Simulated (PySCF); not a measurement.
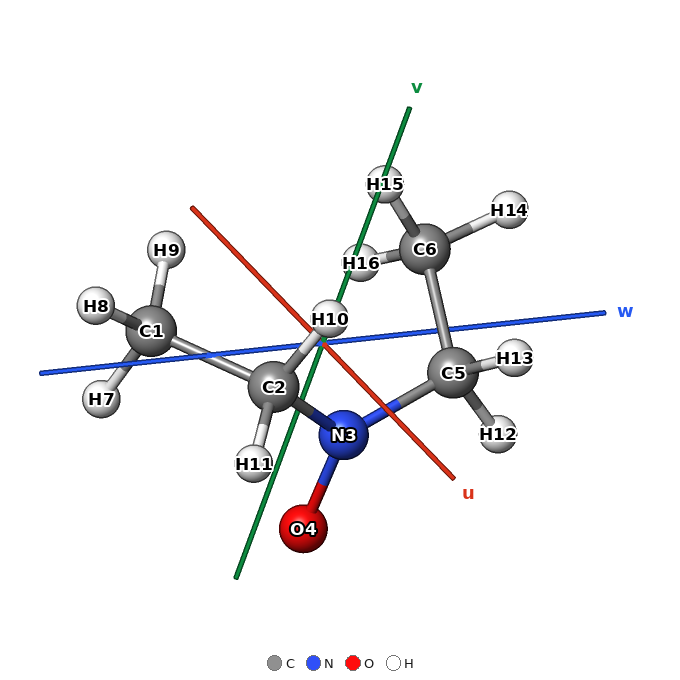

The lines u, v and w are the principal axes of the g tensor. State: neutral, doublet. The geometry was computed by an optimisation with GFN2-xTB. No frequency run is at hand to confirm it as a minimum. Method: UKS B3LYP, pcH-1 on C H N O, non-relativistic, mean-field spin-orbit, GIAO (PySCF 2.14.0).

> Along which axis does g lie farthest from the free-electron value?

Along v (nearly parallel to the N3–O4 bond): the shift is 7498 ppm.

Give the principal values and shifts.

| axis | g | shift (ppm) |
| --- | --- | --- |
| u | 2.00198 | −341 |
| v | 2.00982 | 7498 |
| w | 2.00611 | 3789 |

Cost: the PySCF run behind this (16 atoms in its input) needed 55 s of wall time on one thread of Arm Neoverse V1, with a peak memory of 0.92 GiB. The host was shared with other jobs, which can slow a run.
